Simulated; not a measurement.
# Ag/MgO/Au, plane by plane

A film of MgO between Ag and Au, with empty space beyond the electrodes. The atoms were relaxed with PBE.

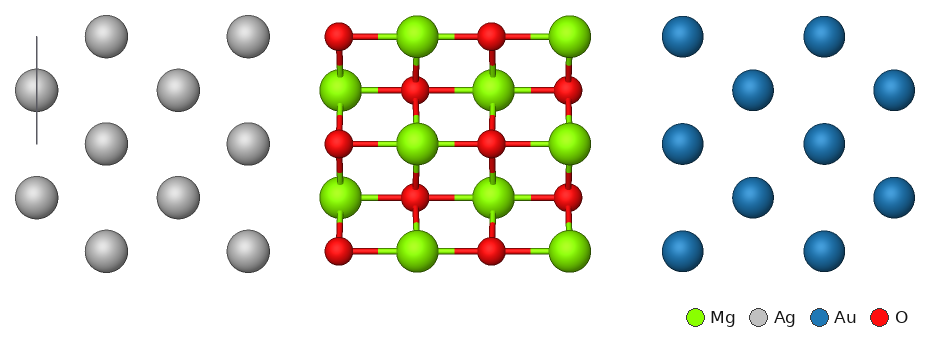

MgO has the rock-salt structure here. Left to right the picture shows four planes of Ag, four planes that hold Mg and O, and four planes of Au. From its first to its last plane the MgO film measures 6.41 Å. Next to it the electrodes' nearest planes stand 2.56 Å away on the left and 3.19 Å on the right. To share one net in the plane, the materials are stretched (+) or compressed (−) along the interface: Ag by +2.4 % and Au by +2.2 %.

```
plane         atoms  distance to the next (Å)
    1          1 Ag                      1.95
    2          1 Ag                      2.01
    3          1 Ag                      1.96
    4          1 Ag                      2.56
    5  1 O and 1 Mg                      2.14
    6  1 O and 1 Mg                      2.14
    7  1 O and 1 Mg                      2.14
    8  1 O and 1 Mg                      3.19
    9          1 Au                      1.97
   10          1 Au                      1.99
   11          1 Au                      1.96
   12          1 Au
```

Measured cost: 60 s on 4 threads of AMD EPYC 7R43 (Zen 3), shared host (relaxation of atoms, PBE, MgAgAuO, 16 atoms, k-mesh 8×8×1, cutoff 420 eV).
